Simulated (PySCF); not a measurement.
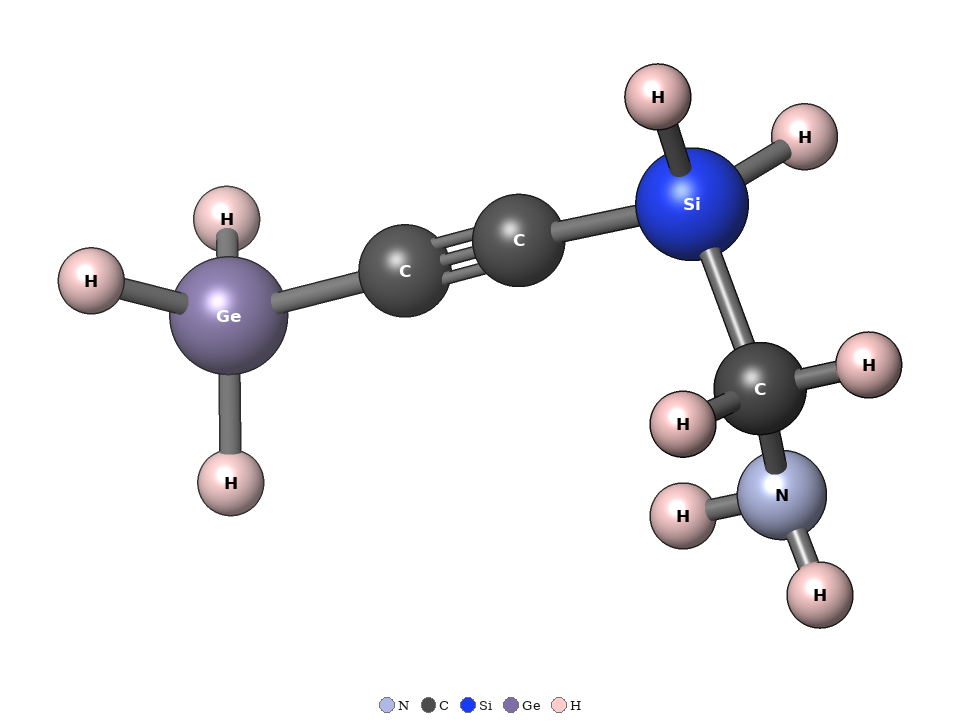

Rendered structure (ball-and-stick style).

The computed structure is the end point of a PBE0-D3(BJ)/def2-SVP optimisation. No frequency run is at hand to confirm it as a minimum.

Question: Give the formula.

Answer: C3H9GeNSi, 15 atoms: 3 carbon, 9 hydrogen, 1 germanium, 1 nitrogen and 1 silicon.

Question: What is the point group of this geometry?

Answer: C1.

Question: Name functional groups in it.

Answer: Among them: primary amine, alkyne, Si–H bond.

Question: Give a SMILES string for it.

Answer: NC[SiH2]C#[C][GeH3]

Run time: the PBE0-D3(BJ)/def2-SVP geometry optimisation behind this (15 atoms in its input) needed 62 s of wall time on one thread (processor not recorded).
